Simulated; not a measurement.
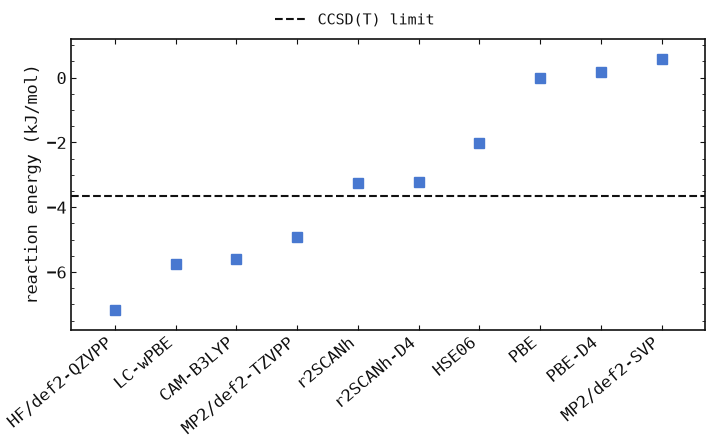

Electronic reaction energy of BSiH₄SCl (S[SiH2]BCl) + C₂H₇BS (CCBS) → B₂H₃SCl (SBBCl) + C₂H₈SSi (CC[SiH2]S) (SMILES in brackets) at several levels (functionals in def2-TZVPP unless a basis is named), isolated molecules at PBE0-D4 triple-zeta geometries, minima by their frequencies, no zero-point or thermal terms. The line is frozen-core CCSD(T) at the basis limit (MP2 extrapolated from triple and quadruple zeta, plus CCSD(T) less MP2 in a smaller set). No dispersion term is added to LC-wPBE, CAM-B3LYP, r2SCANh, HSE06 and PBE. The distance of MP2/def2-TZVPP and MP2/def2-SVP to the limit includes basis error.

What range do the values span, the line included?

From −7.2 kJ/mol (HF/def2-QZVPP) to 0.6 kJ/mol (MP2/def2-SVP).

Give the values.

```csv
level,kJ/mol,less CCSD(T) limit
HF/def2-QZVPP,−7.2,−3.5
LC-wPBE,−5.8,−2.1
CAM-B3LYP,−5.6,−1.9
MP2/def2-TZVPP,−4.9,−1.2
r2SCANh,−3.3,0.4
r2SCANh-D4,−3.2,0.4
HSE06,−2.0,1.6
PBE,0.0,3.7
PBE-D4,0.2,3.8
MP2/def2-SVP,0.6,4.2
CCSD(T) limit,−3.7,0.0
```

Note: one conformer of each flexible molecule.
